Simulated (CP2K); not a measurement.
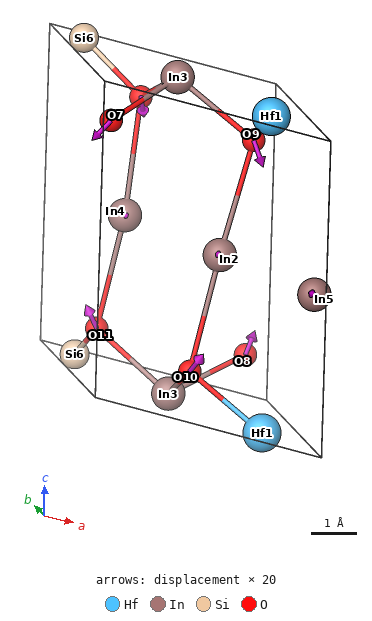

A relaxation of crystalline HfIn4SiO6 (a generated structure, set up in C2). The starting structure is drawn; purple arrows show the displacements (the part carried along by the change of the cell is left out), magnified 20 times.

The picture is a ball-and-stick view of the cell of the calculation, seen slightly off an axis.

The run lets cell and atoms move.

Theory: Kohn-Sham DFT of a periodic cell, PBE with D3(BJ), GTH-PBE with UZH-DZVP basis (CP2K 2026.2). (k-point mesh 5 × 5 × 3; occupations fermi-dirac; smearing width 0.05 eV; target pressure 0 GPa; optimiser BFGS; no spin polarisation)

> Which element moves most?

Oxygen: up to 0.034 Å, against 0.011 Å for indium.

> Describe the change and its energy.

Over 15 geometry steps the energy falls by 6.6 meV per atom. The largest force component goes from 0.29 to 0.014 eV/Å. The largest moves relative to the cell, 0.034 Å, are those of O atoms. By element the largest moves are O 0.034 Å, In 0.011 Å, Hf 0.002 Å. Si stays in place. The drawn cell changes as follows: a = b 5.431 → 5.397 Å (−0.6 %), c 7.636 → 7.456 Å (−2.4 %), α 97.0° → 97.1°, β 97.0° → 97.1°; the volume changes by −3.6 %. Some distances before and after: In–O 2.725 → 2.632 Å, Hf–O 2.134 → 2.110 Å, Hf–In 3.136 → 3.118 Å, O–Si 1.851 → 1.844 Å. The space group stays C2 (No. 5).

Time and hardware: the PBE+D3(BJ) cell relaxation behind this (12 atoms in its input) needed 9.4 min of wall time on 6 MPI ranks of Intel Xeon 6975P-C (Granite Rapids). Command: `OMP_NUM_THREADS=1 mpirun -n 6 cp2k.psmp -i hfin4sio6_vcrelax.inp -o hfin4sio6_vcrelax.out`. The host was shared, so the time is rough.
